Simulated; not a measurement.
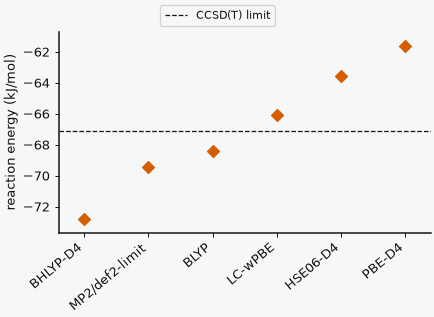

Electronic reaction energy of CH₇NSi (C[SiH2]N) + NH₃ (N) → SiN₂H₆ (N[SiH2]N) + CH₄ (C) (SMILES in brackets) at several levels (functionals in def2-TZVPP unless a basis is named), isolated molecules at PBE0-D4 triple-zeta geometries, minima by their frequencies, no zero-point or thermal terms. The line is frozen-core CCSD(T) at the basis limit (MP2 extrapolated from triple and quadruple zeta, plus CCSD(T) less MP2 in a smaller set). No dispersion term is added to BLYP and LC-wPBE.

What range do the values span, the line included?

Answer. From −72.8 kJ/mol (BHLYP-D4) to −61.6 kJ/mol (PBE-D4).

Which level comes closest to the line (CCSD(T) limit), and which misses most?

Answer. Closest LC-wPBE (−66.1 kJ/mol), against −67.1 kJ/mol; farthest BHLYP-D4 (−72.8 kJ/mol).
